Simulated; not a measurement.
# Work function of Pt(111) under Li

PBE-D3(BJ) in the unnamed code; the work function is that of the covered face.

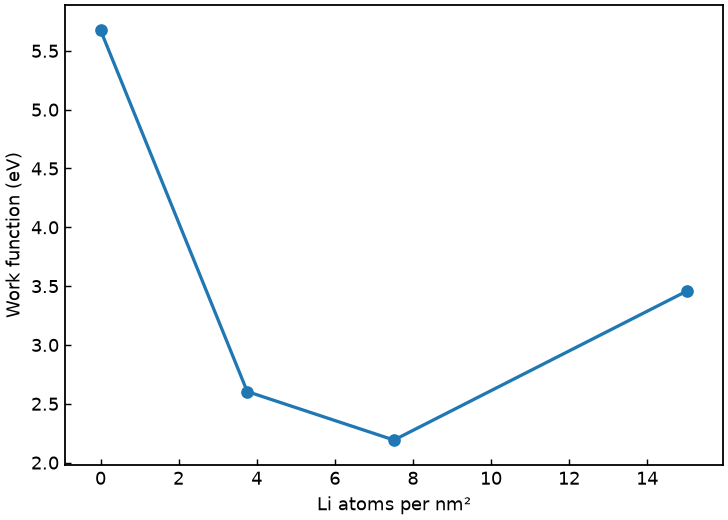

The clean face has 5.68 eV. With Li the work function falls to 2.19 eV at 7.5 per nm², and then rises again to 3.46 eV. The change per atom is largest for the thinnest layers; as the atoms come closer their dipoles weaken each other. Li was placed at bridge sites in every run. Whether layers this dense form on the real surface, or with other sites, isn't tested.

```
Li per nm²  work function (eV)
      0.00                5.68
      3.76                2.60
      7.51                2.19
     15.03                3.46
```

Unless a measurement is named, the values are calculated.

Measured cost of this study's runs, whether or not they are used above (unnamed code, PBE-D3(BJ), cutoff 420 eV), all on 4 threads of Arm Neoverse V1, shared host:

| run | formula | atoms | k-mesh | wall time |
| --- | --- | --- | --- | --- |
| relaxation of atoms | Pt | 4 | 12×12×1 | 15 s |
| relaxation of atoms and DOS | LiPt16 | 17 | 6×6×1 | 10 min |
| relaxation of atoms and DOS | LiPt8 | 18 | 6×6×1 | 12 min |
| relaxation of atoms | LiPt4 | 5 | 12×12×1 | 85 s |
